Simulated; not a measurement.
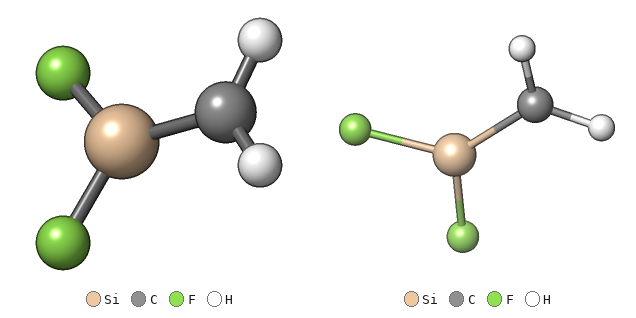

Both panels show the same species.

The geometry was computed by an optimisation with PBE0-D4/def2-TZVP.

Description:

The molecule is CH₂F₂Si. The point group is C2v. All atoms lie on one plane. Coordination: 1 Si trigonal planar; 1 C trigonal planar.

The parts below concern this one geometry. Atoms keep their numbers from picture to picture.

Geometry

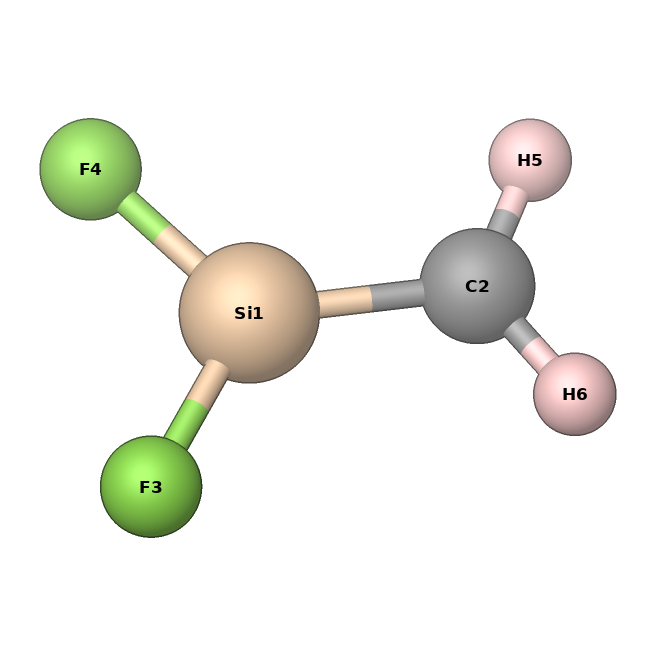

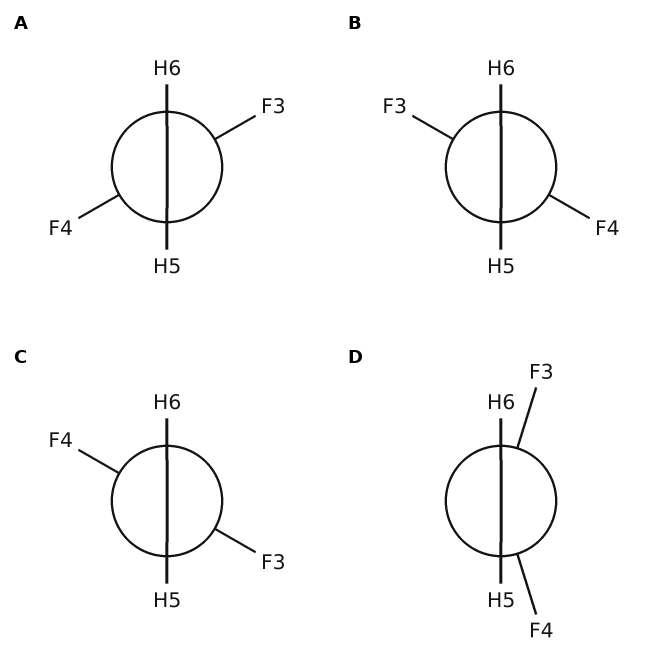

Atoms fade into the background with distance from the viewer. Bonds that would overlap in a projection are set slightly apart.

Which Newman projection shows the view along C2–Si1, with C2 in front?

D. The torsion angle H5–C2–Si1–F3 is 180°, antiperiplanar (anti).

Electronic properties

Method: RKS PBE0-D4/def2-TZVPP.

Estimate the HOMO–LUMO gap.

5.92 eV.

What is the HOMO energy (Kohn–Sham orbital)?

−6.77 eV.

Charges

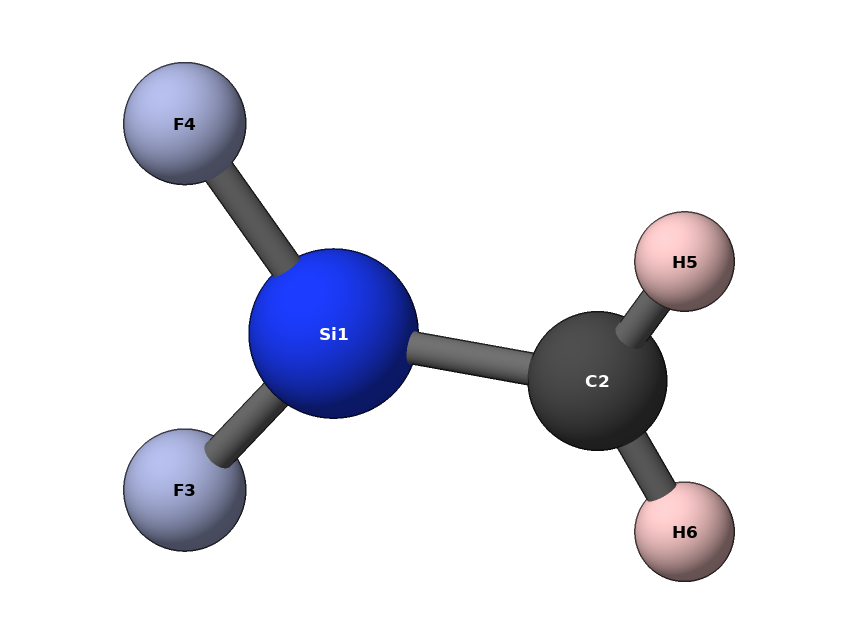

The questions are on Mulliken charges. Method: RKS PBE0-D4/def2-TZVP.

Which atom carries the highest charge (most positive or least negative)?

Si1 (0.76 e).

And the lowest?

C2 (−0.55 e).

List the Mulliken charges.

| atom | value (e) |
| --- | --- |
| Si1 | 0.76 |
| C2 | −0.55 |
| F3 | −0.27 |
| F4 | −0.27 |
| H5 | 0.16 |
| H6 | 0.16 |

Thermal motion

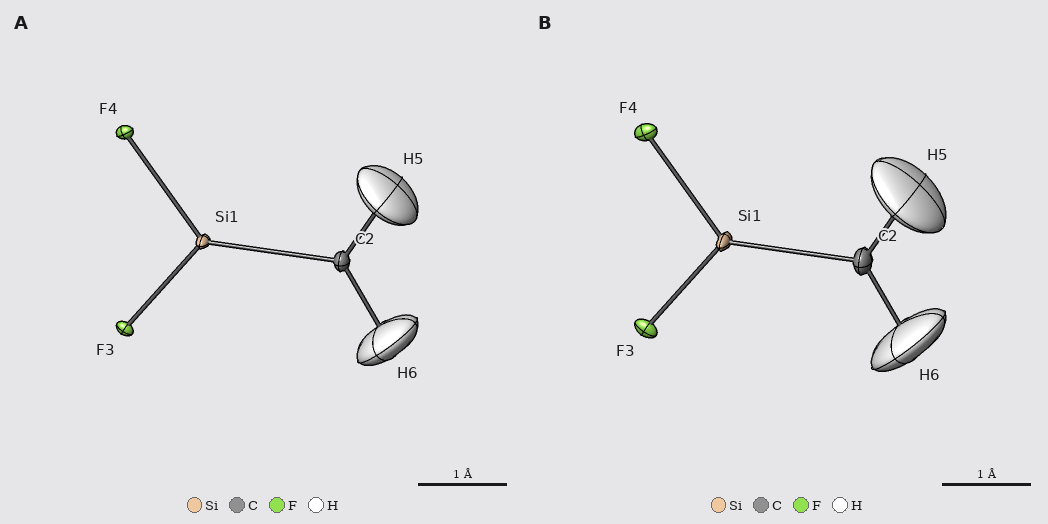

Displacement ellipsoids at the 50 % level, scaled by 1.5, from the internal vibrations of the free molecule (harmonic, no overall translation or rotation; no half-axis is drawn under 0.075 Å). Vibrations computed with RKS PBE0-D4/def2-TZVP. One panel is for 298 K, the other for 600 K.

Which panel is for 600 K?

B.

How much does the mean-square displacement of Si1 grow, and why?

U_eq goes from 0.0016 to 0.0028 Å², a factor of 1.8. Modes below kT (417 cm⁻¹ at 600 K) grow about in proportion to T, and the lowest lies at 232 cm⁻¹; the mean-square amplitude of a mode is its zero-point value times coth(ħω/2kT), which comes close to 1 only above about 3kT.

Mulliken values depend strongly on the basis set and can even reverse the polarity of a bond.

Wall time of the runs with 6 atoms in the input: PBE0-D4/def2-TZVPP, 0.95 s; PBE0-D4/def2-TZVP relaxation, 6.5 s; PBE0-D4/def2-TZVP vibrational analysis, 27 s. They ran on 2 threads of AMD EPYC 9R45. Launch command: `dft run in.yaml --threads 2 --pin off --events-out ev --progress --plain --max-ram 4352MiB`. The times give a sense of scale, and aren't a controlled comparison. The hosts were shared, and the program was a development build.
